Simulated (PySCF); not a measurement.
**C6H14ClFSi: density, localisation and related maps**

Input

```
{"job": {"kind": "nmr", "xc": "PBE0", "basis": "pcSseg-1"}, "charge": 0, "multiplicity": 1}
C      3.232431     1.041665     0.732892
C      2.328066     0.215623    -0.174963
C      0.869975     0.271985     0.274562
F      0.433121     1.588850     0.171808
C     -0.053840    -0.600967    -0.562832
C     -1.467132    -0.723724     0.013279
C     -2.283497    -1.667193    -0.871860
Si    -2.327159     0.978125     0.223609
Cl    -4.310513     0.632093     0.468965
H      2.889491     2.072746     0.764207
H      3.224158     0.643747     1.745427
H      4.254690     1.027107     0.363810
H      2.650036    -0.826719    -0.175636
H      2.387948     0.593995    -1.197327
H      0.783500     0.020661     1.339889
H      0.393176    -1.595526    -0.639055
H     -0.102984    -0.178877    -1.569007
H     -1.377238    -1.191324     1.001552
H     -2.395654    -1.253739    -1.872262
H     -3.275058    -1.825915    -0.456273
H     -1.789580    -2.634668    -0.958285
H     -2.175059     1.783954    -0.982934
H     -1.893632     1.655085     1.439617
```

Command:

```sh
OMP_NUM_THREADS=1 python probes_run.py task.json out
```

Geometry: GFN2-xTB.

Level of theory: PBE0/pcSseg-1, SCF density, gas phase, non-relativistic in PySCF 2.14.0.

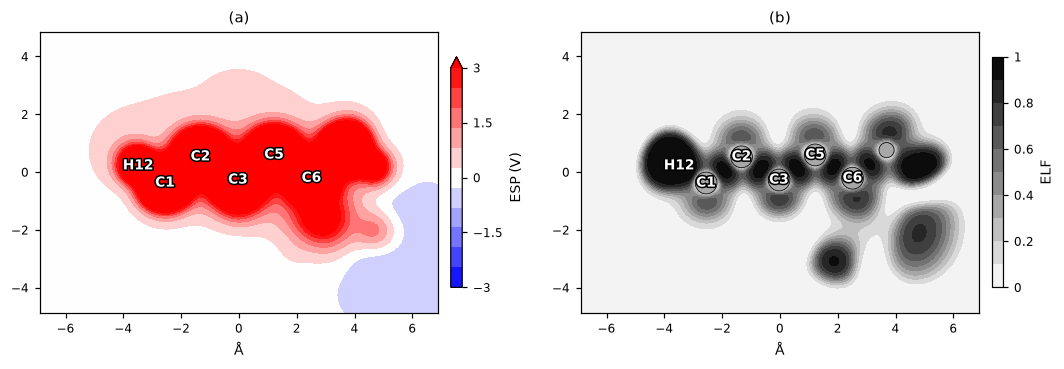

Figure 1. (a) molecular electrostatic potential; (b) electron localisation function on the plane of atoms C2, C1 and H12. Grey discs cover the atomic cores in the ELF map.

Interpret the plot.

Answer.
- Atoms in the plane: C and H.
- C–C (1.52 Å): the ELF peaks at about 0.95 between the atoms, as expected for a shared electron pair.
- C–H (1.09 Å): the ELF climbs to about 1 towards the hydrogen, as it does in any bond to H (a covalent bond by its length).
- The ELF also peaks beside Cl9, away from the bonds: lone-pair regions.
- In this plane, outside the dense part of the molecule, the potential is most negative (−0.7 V) near Cl9, which lies off the plane.

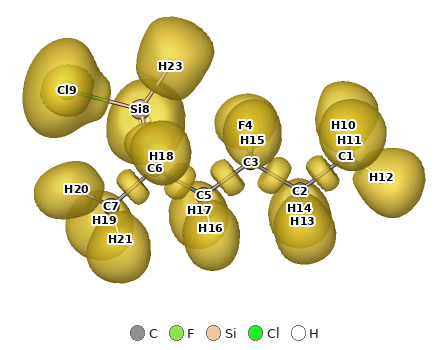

Figure 2. Isosurface of the ELF at 0.75 (yellow), seen at a tilt. Core shells and regions of very low density are left out.

What do the ELF domains correspond to?

Answer. The ELF exceeds this value in five regions between bonded C–C atoms (shared pairs), one region between bonded C–Si atoms (shared pairs), 14 regions around hydrogen nuclei, one region on Cl in which the atom's valence shell and bonds are merged and one region on F in which the atom's valence shell and bonds are merged. Profiles from the grid: C–F (1.39 Å): the ELF peaks at about 0.85 between the atoms; a polar covalent bond.

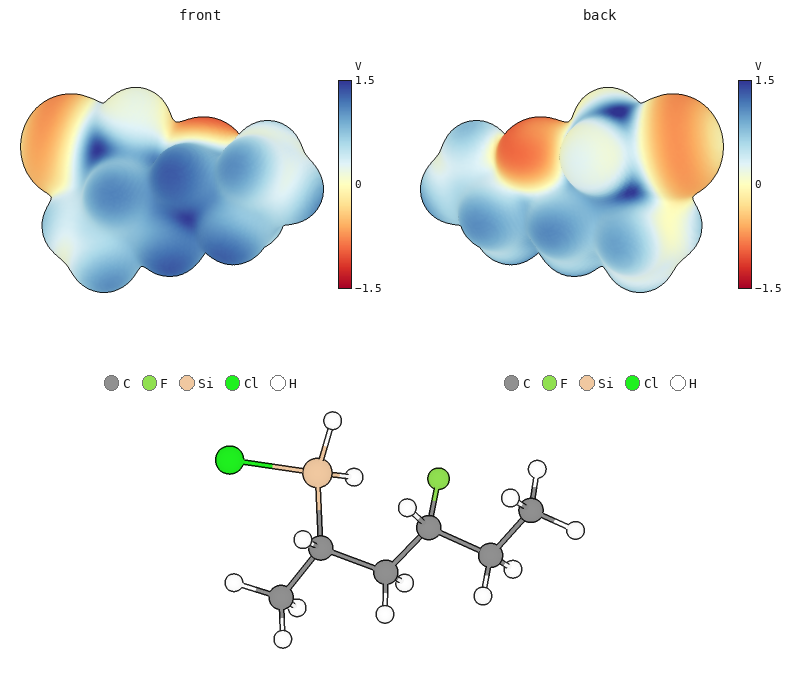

Figure 3. The molecular electrostatic potential painted on the density surface at 0.004 e/bohr³, seen from the front and from behind; the colour scale runs from red (negative) to blue (positive). The bare structure is drawn below in the same view.

Describe the electrostatic potential map.

Answer. The most negative region (about −0.9 V, or −21 kcal/mol for a unit charge) lies over F4, the most positive (about +1.4 V, or +32 kcal/mol for a unit charge) over C3 and Si8.

Cost: the PBE0/pcSseg-1 NMR shielding run behind this (23 atoms in its input) needed 2 min of wall time on one thread of Arm Neoverse N1, with a peak memory of 1.1 GiB. The host was shared, so the time is rough.
